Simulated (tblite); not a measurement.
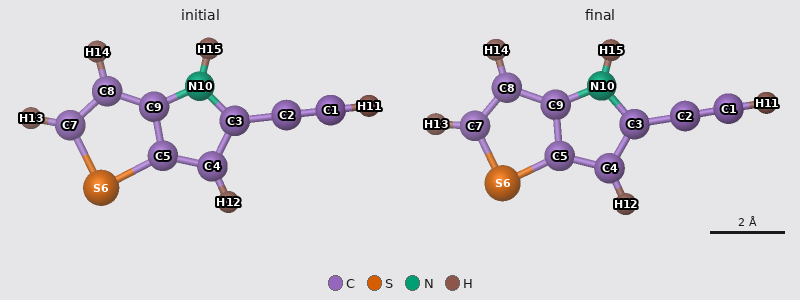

The structure of C$_{8}$H$_{5}$NS before (left) and after (right) a relaxation, at one scale.

The picture is a ball-and-stick view, seen face on.

All numbers below come from GFN2-xTB geometry optimisation, gas phase in tblite. 

> What changed between the two?

The largest move after the best rigid fit is that of H13, 0.21 Å. By element the largest moves are H 0.21 Å, S 0.13 Å, C 0.13 Å, N 0.05 Å. Among the contacts that change: C5–S6 1.900 → 1.729 Å, S6–C7 1.904 → 1.738 Å, C8–C9 1.350 → 1.411 Å, N10–H15 1.053 → 1.006 Å. Bond angles that change, for instance: C7–C8–C9 119.1° → 110.6°, S6–C7–H13 126.5° → 118.1°, S6–C7–C8 106.3° → 114.4°. The energy falls by 89.8 kJ/mol in 37 geometry steps. The run took 0.8 s on 1 thread of Intel(R) Xeon(R) Processor @ 2.50GHz, with other jobs on the host.
